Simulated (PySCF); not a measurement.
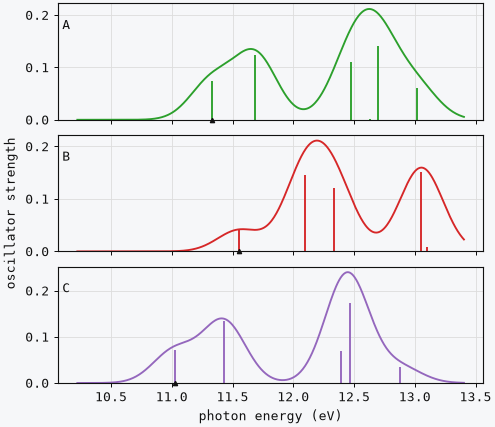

Vertical TDDFT spectra of C₂H₃F₃ (1,1,1-trifluoroethane), SMILES CC(F)(F)F at one geometry and several levels (PySCF, at a PBE0-D3(BJ)/def2-SVP geometry (no frequency check)); sticks with Gaussians of 1/e half-width 0.25 eV, the triangle marks S1, which has the same leading orbital pair at all these levels. Only the lowest states were computed, so the high end is incomplete. States within 0.01 eV of each other are merged, with their strengths summed. The highest state may be half of a pair whose partner wasn't computed.

> The levels are LC-wPBE/def2-SVPD, PBE0/def2-SVP and ωB97X-D/def2-SVPD. Which panel is which?

A: LC-wPBE/def2-SVPD (S1 at 11.33 eV); B: PBE0/def2-SVP (S1 at 11.55 eV); C: ωB97X-D/def2-SVPD (S1 at 11.02 eV).

Caveats, for all or some of the runs: core orbitals are frozen in the response; def2-SVP has no diffuse functions, so states with Rydberg character are missing or too high; states above the negative HOMO energy depend on the basis.

Wall-clock times with 8 atoms in the input: TDDFT PBE0/def2-SVP, 6.8 s; TDDFT wB97X-D/def2-SVPD, 68 s; TDDFT LC-wPBE/def2-SVPD, 77 s. They ran on one thread of Arm Neoverse V1. This isn't a like-for-like benchmark. The hosts were shared with other jobs, which can slow a run.
